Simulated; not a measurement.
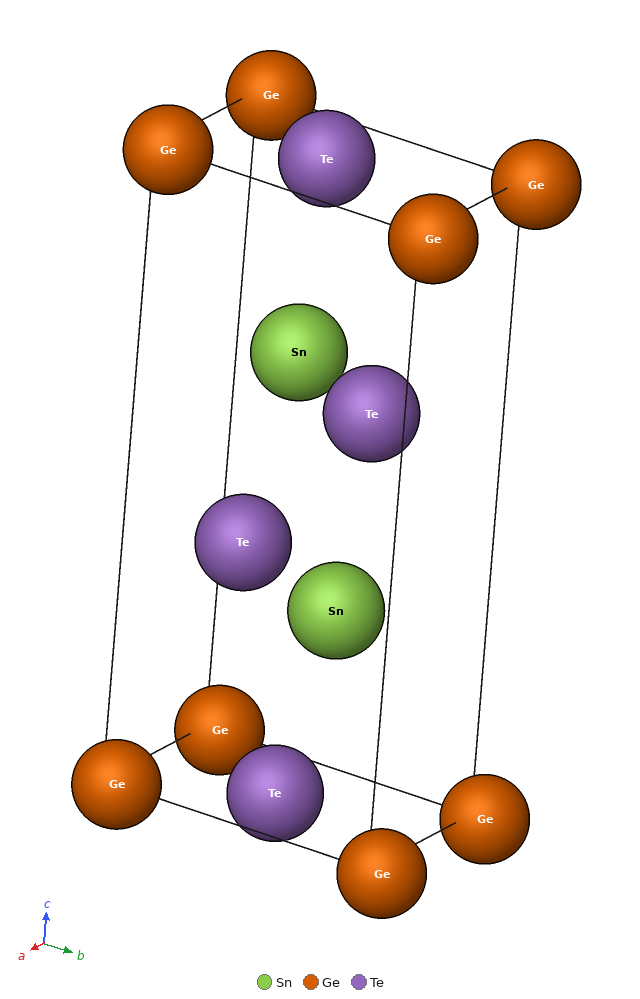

View slightly off an axis, drawn as a spheres-only model. The wireframe shows the cell (the run's own, in a reduced setting).

```xyz
6
Lattice="-4.4095 0.0000 0.0000 0.0000 0.0000 4.5818 2.2048 9.4315 -2.2909" Properties=species:S:1:pos:R:3 pbc="T T T"
Sn   -2.2048    3.1536    2.3757
Sn    0.0000    6.2778    0.0848
Ge    0.0000    0.0000    0.2367
Te   -2.2048    6.3962    2.1990
Te    0.0000    9.4315   -0.2030
Te    0.0000    3.0353   -0.0919
```

Theory: DFT PBE, scalar-relativistic, plane waves, PAW. Numerical settings: a 420 eV plane-wave basis, k-points about 0.16 Å⁻¹ apart, Gaussian smearing of 0.01 eV, no spin polarisation.

Question: Give the Bader charge of each element.

Answer: Sn +0.64 e; Ge +0.42 e; Te -0.60 to -0.49 e.

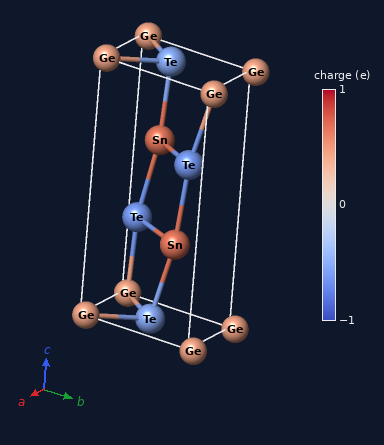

The atoms coloured by those charges.

Origin of the cell: a structure type filled with these elements by a generator (whether the compound takes this form wasn't checked). Earlier steps of the study, as a rule a relaxation of our own, may have changed the cell and positions, so they can lie some per cent off the listed ones. A calculation with the program used it as input.

Timing: the PBE single point behind this (6 atoms in its input) took 3.1 min of wall time on 4 threads of Intel Xeon Platinum 8488C (Sapphire Rapids), with a peak memory of 3.7 GiB. Launch command: `dft run input.yaml --threads 4 --pin off --max-ram 8192MiB --backend cpu --events-out ev --progress --plain --runs-dir out`. The host was shared with other jobs. The program was a development build.
